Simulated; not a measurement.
# Molecular dynamics, with input and output: GeSbH6 (part 1 of 5)

The run: molecular dynamics of GeSbH6, multiplicity 2. Method and program: UKS B3LYP-D4/def2-SVP.

It belongs to a series of runs on one base structure; here: dynamics from the highest image of the converged band. Figures and captions count atoms from 1; the log counts them from 0 in places.

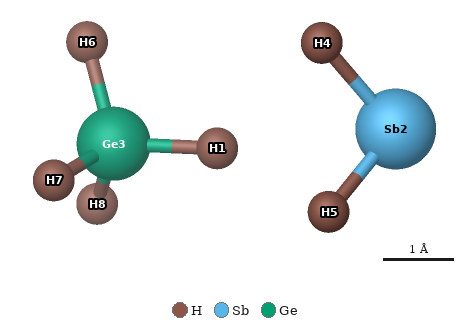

Figure 1. The input geometry (ball-and-stick view, seen at a tilt; atoms are numbered from 1 in the order of the input). Sticks mark near contacts. Bond lengths as drawn: Ge–H 1.54 Å and H–Sb 1.73 Å.

Results in brief:

- outcome: finished
- mean temperature over the second half: 62 K
- trajectory: 153 steps, 76.5 fs
- ensemble: nve
- temperature in the input: 100.0 K
- time step: 0.5 fs
- potential energy (last step): −63148.7738 eV
- mean-field energy (last step): −63148.5996 eV
- ⟨S²⟩ (last step): 0.753
- largest force (length of the vector) (last step): 0.310 eV/Å
- hardware: 2 threads of Intel Xeon (Sapphire Rapids), 16 GiB of memory available, shared host
- wall time: 7.1 min (CPU time 14 min)
- peak memory: 0.29 GiB

So short a trajectory is not equilibrated.

The input:
```yaml
crystal:
  periodic: [false, false, false]
  atoms:
    - { symbol: H, position_ang: [-0.335495, -0.546125, -0.106543] }
    - { symbol: Sb, position_ang: [-2.190267, 1.765155, -1.134928] }
    - { symbol: Ge, position_ang: [0.868348, -1.226019, 0.576001] }
    - { symbol: H, position_ang: [-1.42643, 2.409791, 0.274406] }
    - { symbol: H, position_ang: [-0.716791, 1.952643, -2.017141] }
    - { symbol: H, position_ang: [0.682136, -1.177547, 2.104117] }
    - { symbol: H, position_ang: [2.161647, -0.484809, 0.189893] }
    - { symbol: H, position_ang: [0.956751, -2.692989, 0.114195] }
magnetization:
  spin_polarized: true
  initial_magnetization: 1
basis:
  gaussian: { orbitals: def2-SVP }
hamiltonian:
  xc: b3lyp
  dispersion: d4
md:
  timestep: 0.5
  n_steps: 153
  ensemble: nve
  temperature: 100.0
  initial_velocities: maxwell_boltzmann
  seed: 10255
```

Run as:
```bash
dft run input.yaml --threads 2 --pin off --max-ram 3072MiB --backend cpu --events-out ev --progress --plain --runs-dir out
```

The program's output:
```
Engine: dft, x86_64-unknown-linux-gnu
Functional definition: B3LYP
  parameter a0 = 0.2
  parameter ax = 0.72
  parameter ac = 0.81
  exchange = (1 - a0 - ax)*slater_x + ax*b88_x + a0*exact_x
  correlation = (1 - ac)*vwn_rpa_c + ac*lyp_c
1046 factors; integrals over basis functions are off by at most 3.7e-4 eV
mean field evaluation 1: about -63148.0201 eV, gradient 1.2e1 eV
mean field evaluation 2: about -63148.3509 eV, gradient 1.0e1 eV
mean field evaluation 4: about -63148.6097 eV, gradient 2.7e-1 eV
mean field evaluation 8: about -63148.6162 eV, gradient 8.7e-3 eV
mean field -63148.61617490 eV, -2320.6688407582 hartree, gradient 3.3e-5 eV, S^2 0.752599; 0 other end points of the search recorded, 0 dependent functions left out
the calculation of the forces begins
reference -63148.61646107 eV, -2320.6688512748 hartree; 31, 30 occupied and 57, 58 virtual orbitals, 1046 factors
md step     0: t =     0.00 fs  T =   100.0 K  F+E_penalty+E_count = -63148.79547940 eV  E_kin = 0.077556 eV  conserved = -63148.71792340 eV  (27 SCF iters)
these checks for a lower state are left out or cut short: starts, cluster_reference, orbital_swaps, neighbouring_geometries, increment
1046 factors; integrals over basis functions are off by at most 3.7e-4 eV
mean field evaluation 16: about -63148.6179 eV, gradient 3.9e-1 eV
mean field -63148.61532486 eV, -2320.6688095199 hartree, gradient 4.9e-5 eV, S^2 0.752583; 0 other end points of the search recorded, 0 dependent functions left out
the calculation of the forces begins
reference -63148.61561102 eV, -2320.6688200360 hartree; 31, 30 occupied and 57, 58 virtual orbitals, 1046 factors
md step     1: t =     0.50 fs  T =    98.8 K  F+E_penalty+E_count = -63148.79451747 eV  E_kin = 0.076602 eV  conserved = -63148.71791534 eV  (26 SCF iters)
[... from here on the SCF iterations and repeated set-up lines of each step are left out, up to the last step ...]
md step     2: t =     1.00 fs  T =    95.2 K  F+E_penalty+E_count = -63148.79169056 eV  E_kin = 0.073799 eV  conserved = -63148.71789179 eV  (26 SCF iters)
md step     3: t =     1.50 fs  T =    89.6 K  F+E_penalty+E_count = -63148.78737200 eV  E_kin = 0.069516 eV  conserved = -63148.71785585 eV  (26 SCF iters)
md step     4: t =     2.00 fs  T =    82.9 K  F+E_penalty+E_count = -63148.78213033 eV  E_kin = 0.064318 eV  conserved = -63148.71781260 eV  (24 SCF iters)
md step     5: t =     2.50 fs  T =    75.9 K  F+E_penalty+E_count = -63148.77664768 eV  E_kin = 0.058879 eV  conserved = -63148.71776866 eV  (24 SCF iters)
md step     6: t =     3.00 fs  T =    69.5 K  F+E_penalty+E_count = -63148.77161646 eV  E_kin = 0.053886 eV  conserved = -63148.71773086 eV  (24 SCF iters)
md step     7: t =     3.50 fs  T =    64.4 K  F+E_penalty+E_count = -63148.76763223 eV  E_kin = 0.049927 eV  conserved = -63148.71770529 eV  (24 SCF iters)
md step     8: t =     4.00 fs  T =    61.1 K  F+E_penalty+E_count = -63148.76509998 eV  E_kin = 0.047404 eV  conserved = -63148.71769553 eV  (24 SCF iters)
md step     9: t =     4.50 fs  T =    59.9 K  F+E_penalty+E_count = -63148.76417392 eV  E_kin = 0.046471 eV  conserved = -63148.71770290 eV  (24 SCF iters)
md step    10: t =     5.00 fs  T =    60.6 K  F+E_penalty+E_count = -63148.76473886 eV  E_kin = 0.047013 eV  conserved = -63148.71772537 eV  (24 SCF iters)
md step    11: t =     5.50 fs  T =    62.8 K  F+E_penalty+E_count = -63148.76643963 eV  E_kin = 0.048681 eV  conserved = -63148.71775885 eV  (24 SCF iters)
md step    12: t =     6.00 fs  T =    65.7 K  F+E_penalty+E_count = -63148.76874903 eV  E_kin = 0.050952 eV  conserved = -63148.71779713 eV  (24 SCF iters)
md step    13: t =     6.50 fs  T =    68.6 K  F+E_penalty+E_count = -63148.77106351 eV  E_kin = 0.053230 eV  conserved = -63148.71783367 eV  (25 SCF iters)
md step    14: t =     7.00 fs  T =    70.8 K  F+E_penalty+E_count = -63148.77280640 eV  E_kin = 0.054944 eV  conserved = -63148.71786242 eV  (25 SCF iters)
md step    15: t =     7.50 fs  T =    71.7 K  F+E_penalty+E_count = -63148.77352204 eV  E_kin = 0.055643 eV  conserved = -63148.71787904 eV  (26 SCF iters)
md step    16: t =     8.00 fs  T =    71.0 K  F+E_penalty+E_count = -63148.77294519 eV  E_kin = 0.055064 eV  conserved = -63148.71788129 eV  (25 SCF iters)
md step    17: t =     8.50 fs  T =    68.6 K  F+E_penalty+E_count = -63148.77103740 eV  E_kin = 0.053168 eV  conserved = -63148.71786922 eV  (26 SCF iters)
md step    18: t =     9.00 fs  T =    64.7 K  F+E_penalty+E_count = -63148.76798699 eV  E_kin = 0.050142 eV  conserved = -63148.71784497 eV  (26 SCF iters)
md step    19: t =     9.50 fs  T =    59.8 K  F+E_penalty+E_count = -63148.76417553 eV  E_kin = 0.046363 eV  conserved = -63148.71781240 eV  (27 SCF iters)
md step    20: t =    10.00 fs  T =    54.6 K  F+E_penalty+E_count = -63148.76011744 eV  E_kin = 0.042341 eV  conserved = -63148.71777661 eV  (27 SCF iters)
md step    21: t =    10.50 fs  T =    49.8 K  F+E_penalty+E_count = -63148.75638198 eV  E_kin = 0.038640 eV  conserved = -63148.71774238 eV  (27 SCF iters)
md step    22: t =    11.00 fs  T =    46.2 K  F+E_penalty+E_count = -63148.75351204 eV  E_kin = 0.035797 eV  conserved = -63148.71771494 eV  (25 SCF iters)
md step    23: t =    11.50 fs  T =    44.2 K  F+E_penalty+E_count = -63148.75194608 eV  E_kin = 0.034248 eV  conserved = -63148.71769766 eV  (25 SCF iters)
md step    24: t =    12.00 fs  T =    44.2 K  F+E_penalty+E_count = -63148.75195979 eV  E_kin = 0.034267 eV  conserved = -63148.71769290 eV  (26 SCF iters)
md step    25: t =    12.50 fs  T =    46.3 K  F+E_penalty+E_count = -63148.75362984 eV  E_kin = 0.035929 eV  conserved = -63148.71770095 eV  (26 SCF iters)
md step    26: t =    13.00 fs  T =    50.4 K  F+E_penalty+E_count = -63148.75682762 eV  E_kin = 0.039107 eV  conserved = -63148.71772070 eV  (26 SCF iters)
md step    27: t =    13.50 fs  T =    56.1 K  F+E_penalty+E_count = -63148.76123956 eV  E_kin = 0.043491 eV  conserved = -63148.71774902 eV  (26 SCF iters)
md step    28: t =    14.00 fs  T =    62.7 K  F+E_penalty+E_count = -63148.76641347 eV  E_kin = 0.048631 eV  conserved = -63148.71778234 eV  (25 SCF iters)
md step    29: t =    14.50 fs  T =    69.6 K  F+E_penalty+E_count = -63148.77181957 eV  E_kin = 0.054003 eV  conserved = -63148.71781620 eV  (25 SCF iters)
md step    30: t =    15.00 fs  T =    76.2 K  F+E_penalty+E_count = -63148.77692038 eV  E_kin = 0.059074 eV  conserved = -63148.71784618 eV  (25 SCF iters)
md step    31: t =    15.50 fs  T =    81.7 K  F+E_penalty+E_count = -63148.78123896 eV  E_kin = 0.063370 eV  conserved = -63148.71786879 eV  (25 SCF iters)
md step    32: t =    16.00 fs  T =    85.8 K  F+E_penalty+E_count = -63148.78441604 eV  E_kin = 0.066535 eV  conserved = -63148.71788148 eV  (26 SCF iters)
md step    33: t =    16.50 fs  T =    88.2 K  F+E_penalty+E_count = -63148.78625021 eV  E_kin = 0.068367 eV  conserved = -63148.71788314 eV  (27 SCF iters)
md step    34: t =    17.00 fs  T =    88.8 K  F+E_penalty+E_count = -63148.78671588 eV  E_kin = 0.068842 eV  conserved = -63148.71787413 eV  (27 SCF iters)
md step    35: t =    17.50 fs  T =    87.8 K  F+E_penalty+E_count = -63148.78595737 eV  E_kin = 0.068101 eV  conserved = -63148.71785619 eV  (27 SCF iters)
md step    36: t =    18.00 fs  T =    85.7 K  F+E_penalty+E_count = -63148.78426030 eV  E_kin = 0.066428 eV  conserved = -63148.71783237 eV  (27 SCF iters)
md step    37: t =    18.50 fs  T =    82.8 K  F+E_penalty+E_count = -63148.78200411 eV  E_kin = 0.064198 eV  conserved = -63148.71780651 eV  (24 SCF iters)
md step    38: t =    19.00 fs  T =    79.7 K  F+E_penalty+E_count = -63148.77960240 eV  E_kin = 0.061820 eV  conserved = -63148.71778220 eV  (24 SCF iters)
md step    39: t =    19.50 fs  T =    76.9 K  F+E_penalty+E_count = -63148.77744144 eV  E_kin = 0.059678 eV  conserved = -63148.71776316 eV  (24 SCF iters)
md step    40: t =    20.00 fs  T =    74.9 K  F+E_penalty+E_count = -63148.77582309 eV  E_kin = 0.058071 eV  conserved = -63148.71775209 eV  (24 SCF iters)
md step    41: t =    20.50 fs  T =    73.7 K  F+E_penalty+E_count = -63148.77492268 eV  E_kin = 0.057172 eV  conserved = -63148.71775037 eV  (24 SCF iters)
md step    42: t =    21.00 fs  T =    73.5 K  F+E_penalty+E_count = -63148.77476690 eV  E_kin = 0.057009 eV  conserved = -63148.71775775 eV  (24 SCF iters)
md step    43: t =    21.50 fs  T =    74.1 K  F+E_penalty+E_count = -63148.77523618 eV  E_kin = 0.057463 eV  conserved = -63148.71777305 eV  (26 SCF iters)
md step    44: t =    22.00 fs  T =    75.2 K  F+E_penalty+E_count = -63148.77608832 eV  E_kin = 0.058295 eV  conserved = -63148.71779333 eV  (24 SCF iters)
md step    45: t =    22.50 fs  T =    76.3 K  F+E_penalty+E_count = -63148.77700326 eV  E_kin = 0.059188 eV  conserved = -63148.71781497 eV  (24 SCF iters)
md step    46: t =    23.00 fs  T =    77.1 K  F+E_penalty+E_count = -63148.77763929 eV  E_kin = 0.059805 eV  conserved = -63148.71783419 eV  (24 SCF iters)
md step    47: t =    23.50 fs  T =    77.2 K  F+E_penalty+E_count = -63148.77769258 eV  E_kin = 0.059845 eV  conserved = -63148.71784768 eV  (24 SCF iters)
md step    48: t =    24.00 fs  T =    76.2 K  F+E_penalty+E_count = -63148.77694978 eV  E_kin = 0.059097 eV  conserved = -63148.71785306 eV  (24 SCF iters)
md step    49: t =    24.50 fs  T =    74.1 K  F+E_penalty+E_count = -63148.77532493 eV  E_kin = 0.057476 eV  conserved = -63148.71784936 eV  (25 SCF iters)
md step    50: t =    25.00 fs  T =    71.0 K  F+E_penalty+E_count = -63148.77287427 eV  E_kin = 0.055037 eV  conserved = -63148.71783728 eV  (26 SCF iters)
md step    51: t =    25.50 fs  T =    67.0 K  F+E_penalty+E_count = -63148.76978637 eV  E_kin = 0.051967 eV  conserved = -63148.71781894 eV  (26 SCF iters)
md step    52: t =    26.00 fs  T =    62.6 K  F+E_penalty+E_count = -63148.76634971 eV  E_kin = 0.048553 eV  conserved = -63148.71779713 eV  (24 SCF iters)
md step    53: t =    26.50 fs  T =    58.2 K  F+E_penalty+E_count = -63148.76290569 eV  E_kin = 0.045130 eV  conserved = -63148.71777555 eV  (24 SCF iters)
md step    54: t =    27.00 fs  T =    54.2 K  F+E_penalty+E_count = -63148.75979311 eV  E_kin = 0.042036 eV  conserved = -63148.71775742 eV  (24 SCF iters)
md step    55: t =    27.50 fs  T =    51.0 K  F+E_penalty+E_count = -63148.75729708 eV  E_kin = 0.039552 eV  conserved = -63148.71774523 eV  (24 SCF iters)
md step    56: t =    28.00 fs  T =    48.8 K  F+E_penalty+E_count = -63148.75560978 eV  E_kin = 0.037869 eV  conserved = -63148.71774032 eV  (24 SCF iters)
md step    57: t =    28.50 fs  T =    47.8 K  F+E_penalty+E_count = -63148.75480958 eV  E_kin = 0.037067 eV  conserved = -63148.71774273 eV  (24 SCF iters)
md step    58: t =    29.00 fs  T =    47.8 K  F+E_penalty+E_count = -63148.75486039 eV  E_kin = 0.037109 eV  conserved = -63148.71775103 eV  (24 SCF iters)
md step    59: t =    29.50 fs  T =    48.8 K  F+E_penalty+E_count = -63148.75563118 eV  E_kin = 0.037868 eV  conserved = -63148.71776344 eV  (25 SCF iters)
md step    60: t =    30.00 fs  T =    50.5 K  F+E_penalty+E_count = -63148.75692792 eV  E_kin = 0.039151 eV  conserved = -63148.71777730 eV  (26 SCF iters)
md step    61: t =    30.50 fs  T =    52.5 K  F+E_penalty+E_count = -63148.75853395 eV  E_kin = 0.040744 eV  conserved = -63148.71779001 eV  (26 SCF iters)
md step    62: t =    31.00 fs  T =    54.7 K  F+E_penalty+E_count = -63148.76024981 eV  E_kin = 0.042450 eV  conserved = -63148.71779958 eV  (26 SCF iters)
md step    63: t =    31.50 fs  T =    56.9 K  F+E_penalty+E_count = -63148.76192518 eV  E_kin = 0.044120 eV  conserved = -63148.71780479 eV  (24 SCF iters)
md step    64: t =    32.00 fs  T =    58.9 K  F+E_penalty+E_count = -63148.76347800 eV  E_kin = 0.045673 eV  conserved = -63148.71780543 eV  (24 SCF iters)
md step    65: t =    32.50 fs  T =    60.7 K  F+E_penalty+E_count = -63148.76489764 eV  E_kin = 0.047095 eV  conserved = -63148.71780226 eV  (26 SCF iters)
md step    66: t =    33.00 fs  T =    62.5 K  F+E_penalty+E_count = -63148.76623234 eV  E_kin = 0.048435 eV  conserved = -63148.71779707 eV  (24 SCF iters)
md step    67: t =    33.50 fs  T =    64.2 K  F+E_penalty+E_count = -63148.76756338 eV  E_kin = 0.049771 eV  conserved = -63148.71779200 eV  (24 SCF iters)
md step    68: t =    34.00 fs  T =    66.0 K  F+E_penalty+E_count = -63148.76897265 eV  E_kin = 0.051184 eV  conserved = -63148.71778872 eV  (24 SCF iters)
md step    69: t =    34.50 fs  T =    68.0 K  F+E_penalty+E_count = -63148.77051244 eV  E_kin = 0.052724 eV  conserved = -63148.71778880 eV  (24 SCF iters)
md step    70: t =    35.00 fs  T =    70.1 K  F+E_penalty+E_count = -63148.77218265 eV  E_kin = 0.054390 eV  conserved = -63148.71779271 eV  (24 SCF iters)
md step    71: t =    35.50 fs  T =    72.4 K  F+E_penalty+E_count = -63148.77392325 eV  E_kin = 0.056123 eV  conserved = -63148.71779990 eV  (24 SCF iters)
md step    72: t =    36.00 fs  T =    74.5 K  F+E_penalty+E_count = -63148.77562272 eV  E_kin = 0.057814 eV  conserved = -63148.71780890 eV  (24 SCF iters)
md step    73: t =    36.50 fs  T =    76.5 K  F+E_penalty+E_count = -63148.77714025 eV  E_kin = 0.059322 eV  conserved = -63148.71781784 eV  (24 SCF iters)
md step    74: t =    37.00 fs  T =    78.0 K  F+E_penalty+E_count = -63148.77833492 eV  E_kin = 0.060510 eV  conserved = -63148.71782469 eV  (24 SCF iters)
md step    75: t =    37.50 fs  T =    79.0 K  F+E_penalty+E_count = -63148.77909516 eV  E_kin = 0.061267 eV  conserved = -63148.71782848 eV  (24 SCF iters)
md step    76: t =    38.00 fs  T =    79.3 K  F+E_penalty+E_count = -63148.77935889 eV  E_kin = 0.061530 eV  conserved = -63148.71782855 eV  (24 SCF iters)
md step    77: t =    38.50 fs  T =    79.0 K  F+E_penalty+E_count = -63148.77912309 eV  E_kin = 0.061298 eV  conserved = -63148.71782505 eV  (24 SCF iters)
md step    78: t =    39.00 fs  T =    78.2 K  F+E_penalty+E_count = -63148.77844104 eV  E_kin = 0.060622 eV  conserved = -63148.71781888 eV  (24 SCF iters)
md step    79: t =    39.50 fs  T =    76.8 K  F+E_penalty+E_count = -63148.77740976 eV  E_kin = 0.059599 eV  conserved = -63148.71781114 eV  (24 SCF iters)
md step    80: t =    40.00 fs  T =    75.2 K  F+E_penalty+E_count = -63148.77615280 eV  E_kin = 0.058350 eV  conserved = -63148.71780293 eV  (24 SCF iters)
md step    81: t =    40.50 fs  T =    73.5 K  F+E_penalty+E_count = -63148.77480209 eV  E_kin = 0.057007 eV  conserved = -63148.71779535 eV  (24 SCF iters)
md step    82: t =    41.00 fs  T =    71.8 K  F+E_penalty+E_count = -63148.77348112 eV  E_kin = 0.055692 eV  conserved = -63148.71778932 eV  (24 SCF iters)
md step    83: t =    41.50 fs  T =    70.3 K  F+E_penalty+E_count = -63148.77229028 eV  E_kin = 0.054505 eV  conserved = -63148.71778531 eV  (24 SCF iters)
md step    84: t =    42.00 fs  T =    69.0 K  F+E_penalty+E_count = -63148.77129538 eV  E_kin = 0.053511 eV  conserved = -63148.71778395 eV  (24 SCF iters)
md step    85: t =    42.50 fs  T =    68.0 K  F+E_penalty+E_count = -63148.77051793 eV  E_kin = 0.052732 eV  conserved = -63148.71778569 eV  (24 SCF iters)
md step    86: t =    43.00 fs  T =    67.2 K  F+E_penalty+E_count = -63148.76992930 eV  E_kin = 0.052139 eV  conserved = -63148.71779051 eV  (24 SCF iters)
md step    87: t =    43.50 fs  T =    66.6 K  F+E_penalty+E_count = -63148.76945103 eV  E_kin = 0.051653 eV  conserved = -63148.71779794 eV  (26 SCF iters)
md step    88: t =    44.00 fs  T =    66.0 K  F+E_penalty+E_count = -63148.76896285 eV  E_kin = 0.051156 eV  conserved = -63148.71780695 eV  (24 SCF iters)
md step    89: t =    44.50 fs  T =    65.1 K  F+E_penalty+E_count = -63148.76831961 eV  E_kin = 0.050504 eV  conserved = -63148.71781588 eV  (24 SCF iters)
md step    90: t =    45.00 fs  T =    63.9 K  F+E_penalty+E_count = -63148.76737686 eV  E_kin = 0.049554 eV  conserved = -63148.71782313 eV  (24 SCF iters)
md step    91: t =    45.50 fs  T =    62.1 K  F+E_penalty+E_count = -63148.76602008 eV  E_kin = 0.048193 eV  conserved = -63148.71782663 eV  (24 SCF iters)
md step    92: t =    46.00 fs  T =    59.8 K  F+E_penalty+E_count = -63148.76419534 eV  E_kin = 0.046371 eV  conserved = -63148.71782481 eV  (24 SCF iters)
md step    93: t =    46.50 fs  T =    56.9 K  F+E_penalty+E_count = -63148.76193349 eV  E_kin = 0.044117 eV  conserved = -63148.71781686 eV  (24 SCF iters)
md step    94: t =    47.00 fs  T =    53.6 K  F+E_penalty+E_count = -63148.75936295 eV  E_kin = 0.041560 eV  conserved = -63148.71780295 eV  (24 SCF iters)
md step    95: t =    47.50 fs  T =    50.2 K  F+E_penalty+E_count = -63148.75670650 eV  E_kin = 0.038922 eV  conserved = -63148.71778435 eV  (24 SCF iters)
md step    96: t =    48.00 fs  T =    47.1 K  F+E_penalty+E_count = -63148.75426024 eV  E_kin = 0.036497 eV  conserved = -63148.71776349 eV  (23 SCF iters)
md step    97: t =    48.50 fs  T =    44.6 K  F+E_penalty+E_count = -63148.75235498 eV  E_kin = 0.034611 eV  conserved = -63148.71774354 eV  (24 SCF iters)
md step    98: t =    49.00 fs  T =    43.3 K  F+E_penalty+E_count = -63148.75130515 eV  E_kin = 0.033577 eV  conserved = -63148.71772818 eV  (23 SCF iters)
md step    99: t =    49.50 fs  T =    43.4 K  F+E_penalty+E_count = -63148.75135205 eV  E_kin = 0.033631 eV  conserved = -63148.71772065 eV  (24 SCF iters)
```
